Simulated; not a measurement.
**Geometry relaxation, with input and output: SnAsH$_{7}$S (part 2 of 2)**

SnAsH$_{7}$S; RKS PBE0-D4/def2-SVP. The input holds or restrains some coordinates.

Geometry of the input (Å):
```
Sn -0.7051  0.3347  -1.1163
S  -0.4586  1.2464  1.7144
H  -0.6648  -0.5621  -2.5832
H  -2.3371  0.3468  -0.6993
H  -0.0669  1.8265  -1.5518
H  1.0034  -0.1008  1.5290
As 1.0243  -1.0687  0.2867
H  0.4377  2.2024  1.5337
H  -0.0329  -1.8698  0.9413
H  1.8000  -2.3553  -0.0544
```

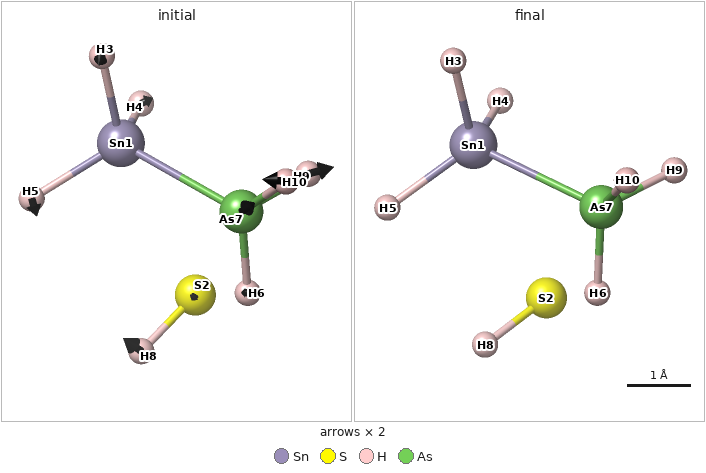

*Before (left) and after (right) the restrained relaxation, at one scale (ball-and-stick view, seen at a tilt). The black arrows give the displacements, magnified 2 times.*

The atom that moves furthest after the best rigid fit is H9 (0.22 Å). By element the largest moves are H 0.22 Å, As 0.17 Å, S 0.06 Å, Sn 0.04 Å. Among the contacts that change: Sn1–H3 1.720 → 1.749 Å, S2–H8 1.323 → 1.351 Å, As7–H9 1.479 → 1.507 Å, Sn1–H5 1.680 → 1.705 Å. Among the angles that change: H6–As7–H9 88.5° → 97.0°, Sn1–As7–H9 93.2° → 101.6°, H9–As7–H10 90.3° → 98.5°. The energy falls by 16.0 kJ/mol in 7 geometry steps. Largest force component left free by the constraints: 0.64 eV/Å at the start, 0.035 eV/Å at the end. The line search rejected the trial steps at points 3, 5 (counted from 0) and went back. (Atoms are counted from 1 in the order of the input.)

```
  distance Sn 0 - As 6 held at 2.632255 Å   reaction = -2.9984e-1 eV/Å
  distance S 1 - H 5 held at 1.996689 Å   reaction = +2.9790e-1 eV/Å
  distance Sn 0 - S 1 held at 2.984095 Å   reaction = -1.0668e-1 eV/Å
  distance H 5 - As 6 held at 1.574985 Å   reaction = -5.5555e-1 eV/Å
1261 factors; integrals over basis functions are off by at most 3.4e-4 eV
mean field -77597.87686242 eV, -2851.6693769637 hartree, gradient 1.1e-5 eV, S^2 0.000000; 1 other end points of the search recorded, 0 dependent functions left out
the calculation of the forces begins
reference -77597.87689261 eV, -2851.6693780732 hartree; 39, 39 occupied and 72, 72 virtual orbitals, 1261 factors
Total energy: -77598.11007719 eV, -2851.6779474488 hartree
Atom 0 at    -0.707367     0.365038    -1.093802 Å, force    -0.225633     0.118333    -0.256039 eV/Å
Atom 1 at    -0.442705     1.301708     1.727089 Å, force     0.221450    -0.173512     0.068092 eV/Å
Atom 2 at    -0.554716    -0.536338    -2.584394 Å, force     0.001981     0.007057     0.004185 eV/Å
Atom 3 at    -2.355454     0.245899    -0.667858 Å, force     0.031584    -0.000462    -0.000293 eV/Å
Atom 4 at     0.004881     1.877655    -1.427645 Å, force     0.008085     0.012332    -0.004866 eV/Å
Atom 5 at     1.000688    -0.057983     1.493374 Å, force    -0.180246     0.580680     0.429776 eV/Å
Atom 6 at     0.883906    -1.145668     0.360290 Å, force     0.144504    -0.555697    -0.245556 eV/Å
Atom 7 at     0.465518     2.219513     1.329149 Å, force     0.003248     0.018248    -0.002451 eV/Å
Atom 8 at    -0.105917    -2.038513     1.062418 Å, force    -0.014559    -0.006303     0.006681 eV/Å
Atom 9 at     1.811165    -2.231209    -0.198521 Å, force     0.009586    -0.000676     0.000471 eV/Å
Dipole moment:     0.402508    -0.471630    -0.323612 e Å
```

## Trajectory as extended XYZ (Å, eV, eV/Å), 8 frames, from step=1 to step=8
```
10
Properties=species:S:1:pos:R:3:forces:R:3 step=1 energy=-77597.94467
Sn   -0.7051    0.3347   -1.1163   -0.2045   0.3810  -0.2730
S    -0.4586    1.2464    1.7144   -0.3248  -0.8809   0.1776
H    -0.6648   -0.5621   -2.5832    0.1124  -0.3090  -0.2202
H    -2.3371    0.3468   -0.6993   -0.2938  -0.1296   0.2323
H    -0.0669    1.8265   -1.5518    0.2497   0.3804  -0.0200
H     1.0034   -0.1008    1.5290   -0.1265   0.8055   0.4212
As    1.0243   -1.0687    0.2867    0.4220  -0.6696  -0.1987
H     0.4377    2.2024    1.5337    0.5837   0.5573  -0.2124
H    -0.0329   -1.8698    0.9413   -0.6374  -0.3270   0.3273
H     1.8000   -2.3553   -0.0544    0.2192   0.1918  -0.2341
10
Properties=species:S:1:pos:R:3:forces:R:3 step=2 energy=-77598.04136
Sn   -0.6822    0.4062   -1.1220   -0.5599  -0.0849  -0.2246
S    -0.4958    1.2149    1.7444    0.4794   0.1287  -0.1328
H    -0.5766   -0.6351   -2.5475   -0.0230   0.3120   0.1110
H    -2.3199    0.2851   -0.5793    0.2672   0.0325  -0.2726
H     0.0109    1.9314   -1.5066   -0.0739  -0.2004   0.0493
H     1.0247   -0.0555    1.4978   -0.1672   0.3487   0.3755
As    0.9266   -1.0971    0.3205    0.4070  -0.7308  -0.1049
H     0.4296    2.1290    1.3534   -0.1460  -0.0199   0.1341
H    -0.1543   -1.9044    0.9922    0.0472  -0.0945   0.0042
H     1.8370   -2.2743   -0.1528   -0.2307   0.3087   0.0608
10
Properties=species:S:1:pos:R:3:forces:R:3 step=3 energy=-77598.09250
Sn   -0.7010    0.3642   -1.1152   -0.2524   0.1863  -0.2888
S    -0.4455    1.2693    1.7168    0.2557   0.0043   0.0802
H    -0.5850   -0.5963   -2.5792    0.0030   0.0892   0.0574
H    -2.3429    0.2589   -0.6392    0.1027  -0.0127  -0.0429
H    -0.0104    1.8828   -1.4898   -0.0196  -0.0609   0.0057
H     1.0121   -0.0803    1.5153   -0.1649   0.5790   0.3500
As    0.9222   -1.1175    0.3334    0.2836  -0.7119  -0.2101
H     0.4602    2.2395    1.4300   -0.0858  -0.1423  -0.0171
H    -0.1431   -1.9546    0.9942    0.0265  -0.0882   0.0289
H     1.8336   -2.2659   -0.1663   -0.1489   0.1571   0.0366
10
Properties=species:S:1:pos:R:3:forces:R:3 step=4 energy=-77598.07890 accepted=F
Sn   -0.6767    0.3645   -1.1036   -0.3543  -0.0498  -0.2072
S    -0.4770    1.3305    1.7127    0.5063  -0.3457   0.0317
H    -0.5461   -0.5457   -2.5863    0.0291   0.0046  -0.0544
H    -2.3159    0.2263   -0.6508    0.0145   0.0315  -0.0369
H     0.0263    1.8773   -1.4444    0.0387   0.0221   0.0046
H     0.9622   -0.0293    1.4543   -0.1494   0.9029   0.6849
As    0.8949   -1.1588    0.3587   -0.1576  -0.7689  -0.3408
H     0.4430    2.2767    1.4098   -0.0383  -0.0442  -0.0023
H    -0.0436   -2.0667    1.1265   -0.0421   0.1522  -0.1376
H     1.7329   -2.2747   -0.2768    0.1532   0.0952   0.0580
10
Properties=species:S:1:pos:R:3:forces:R:3 step=5 energy=-77598.10638
Sn   -0.6960    0.3627   -1.1088   -0.2306   0.1016  -0.2385
S    -0.4534    1.2941    1.7159    0.3145  -0.1180   0.0879
H    -0.5643   -0.5623   -2.5870    0.0105   0.0240  -0.0005
H    -2.3354    0.2392   -0.6499    0.0310   0.0057  -0.0241
H     0.0052    1.8768   -1.4648    0.0030  -0.0104   0.0085
H     1.0037   -0.0522    1.4902   -0.1952   0.6340   0.4622
As    0.8974   -1.1375    0.3538    0.0931  -0.6600  -0.2905
H     0.4600    2.2454    1.4062   -0.0513  -0.0643  -0.0166
H    -0.1116   -2.0149    1.0560    0.0265   0.0302  -0.0223
H     1.7943   -2.2512   -0.2115   -0.0016   0.0572   0.0340
10
Properties=species:S:1:pos:R:3:forces:R:3 step=6 energy=-77598.10266 accepted=F
Sn   -0.7094    0.3539   -1.0929   -0.1491   0.2048  -0.2281
S    -0.4290    1.3264    1.7143    0.1774  -0.1821   0.1318
H    -0.5458   -0.5305   -2.5907   -0.0064  -0.0130  -0.0059
H    -2.3515    0.2235   -0.6575   -0.0021  -0.0087  -0.0049
H    -0.0020    1.8747   -1.4060   -0.0008  -0.0143  -0.0421
H     0.9865   -0.0639    1.4902   -0.2008   0.5718   0.4249
As    0.8608   -1.1672    0.3732    0.2138  -0.3380  -0.3175
H     0.4932    2.2318    1.3210    0.0058   0.0100  -0.0251
H    -0.1412   -2.0568    1.0547    0.0312  -0.1177   0.0278
H     1.8383   -2.1918   -0.2063   -0.0692  -0.1128   0.0391
10
Properties=species:S:1:pos:R:3:forces:R:3 step=7 energy=-77598.10919
Sn   -0.7035    0.3666   -1.1006   -0.2119   0.1298  -0.2549
S    -0.4450    1.3064    1.7198    0.2530  -0.1514   0.0642
H    -0.5625   -0.5455   -2.5858    0.0038   0.0126   0.0012
H    -2.3430    0.2374   -0.6499    0.0110   0.0044  -0.0142
H     0.0019    1.8802   -1.4497    0.0000  -0.0034   0.0049
H     0.9909   -0.0629    1.4958   -0.1715   0.6074   0.4367
As    0.8891   -1.1426    0.3537    0.1002  -0.5881  -0.1978
H     0.4711    2.2360    1.3624   -0.0237  -0.0310  -0.0067
H    -0.1106   -2.0379    1.0435   -0.0017   0.0259  -0.0062
H     1.8116   -2.2376   -0.1891    0.0407  -0.0062  -0.0272
10
Properties=species:S:1:pos:R:3:forces:R:3 step=8 energy=-77598.11005
Sn   -0.7074    0.3650   -1.0938   -0.2256   0.1183  -0.2560
S    -0.4427    1.3017    1.7271    0.2215  -0.1735   0.0681
H    -0.5547   -0.5363   -2.5844    0.0020   0.0071   0.0042
H    -2.3555    0.2459   -0.6679    0.0316  -0.0005  -0.0003
H     0.0049    1.8777   -1.4276    0.0081   0.0123  -0.0049
H     1.0007   -0.0580    1.4934   -0.1802   0.5807   0.4298
As    0.8839   -1.1457    0.3603    0.1445  -0.5557  -0.2456
H     0.4655    2.2195    1.3291    0.0032   0.0182  -0.0025
H    -0.1059   -2.0385    1.0624   -0.0146  -0.0063   0.0067
H     1.8112   -2.2312   -0.1985    0.0096  -0.0007   0.0005
```

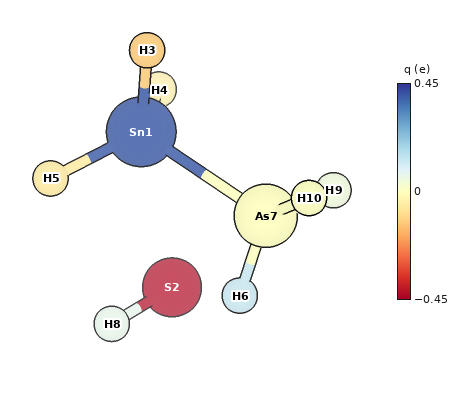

*Mulliken charges, as the colour of each atom (ball-and-stick view, seen at a tilt; atoms are numbered from 1 in the order of the input).*

By element: Sn +0.40, S −0.42, H −0.12 to +0.13 and As 0.00 e.

## Results in brief

```json
{"quantity": "outcome", "value": "converged under the restraints of the input"}
{"quantity": "total energy", "value": "−77598.1101 eV"}
{"quantity": "mean-field energy", "value": "−77597.8769 eV"}
{"quantity": "dispersion energy", "value": "−0.2332 eV"}
{"quantity": "SCF solution under orbital rotations", "value": "stable"}
{"quantity": "largest force (length of the vector) at the end, held atoms and coordinates included", "value": "0.745 eV/Å"}
{"quantity": "dipole moment", "value": "3.36 D"}
{"quantity": "hardware", "value": "8 threads of Arm Neoverse V2, 23 GiB of memory available, shared host"}
{"quantity": "wall time", "value": "12 s (CPU time 69 s)"}
{"quantity": "peak memory", "value": "0.29 GiB"}
```
